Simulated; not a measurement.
# Density of states of liquid Bi at 550 K

Liquid Bi at 550 K. The cell, 90 atoms, is a snapshot of molecular dynamics with a machine-learned potential. Computed with PBE (a plane-wave cutoff of 420 eV and the Γ point alone). The curves show what each shell contributes.

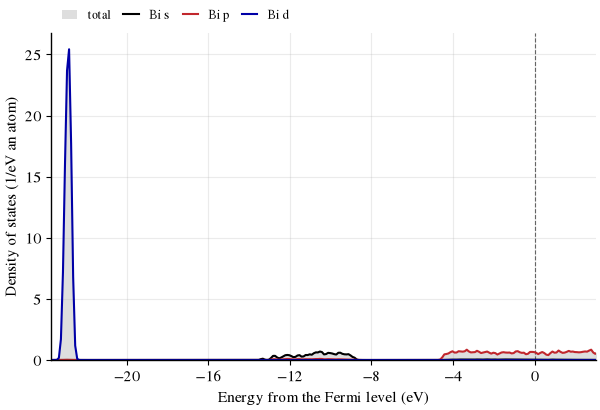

There is no gap: within half an eV of the Fermi level the cell has 0.63 states per eV and atom on average, almost all Bi p. The group between −13.4 and −8.8 eV holds 2 electrons a bismuth atom: the Bi s shell. From −23.3 to −22.4 eV lie the Bi d states, 10 electrons an atom. Spin–orbit coupling is left out. A single cell of this size is one sample of the disorder.

Cost of the run (SCF and DOS, PBE, Bi, 90 atoms, k-mesh 1×1×1, cutoff 420 eV): 91 s of wall time on 8 threads of Arm Neoverse V1, shared host.
